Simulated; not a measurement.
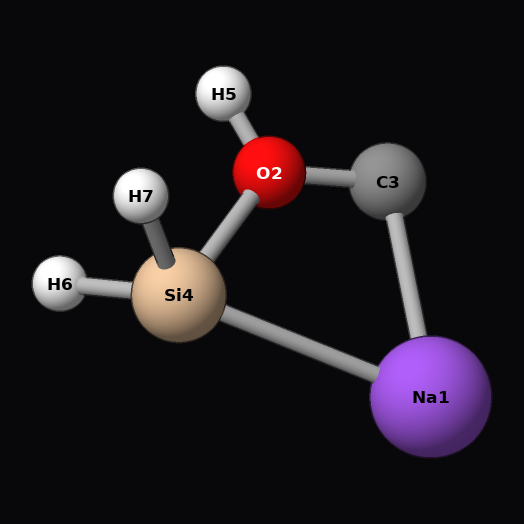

The questions are on Mulliken charges. The computed structure is the end point of a PBE0-D4/def2-TZVP optimisation. No frequency run is at hand to confirm it as a minimum. Level of theory: RKS PBE0-D4/def2-TZVP.

Give the Mulliken charges atom by atom.

| atom | value (e) |
| --- | --- |
| Na1 | 0.46 |
| O2 | −0.20 |
| C3 | −0.42 |
| Si4 | −0.11 |
| H5 | 0.36 |
| H6 | −0.04 |
| H7 | −0.04 |

Mulliken values depend strongly on the basis set and can even reverse the polarity of a bond.

The PBE0-D4/def2-TZVP run behind this (7 atoms in its input) needed 51 s of wall time on 2 threads of Arm Neoverse V1. The host was shared, and the program was a development build.
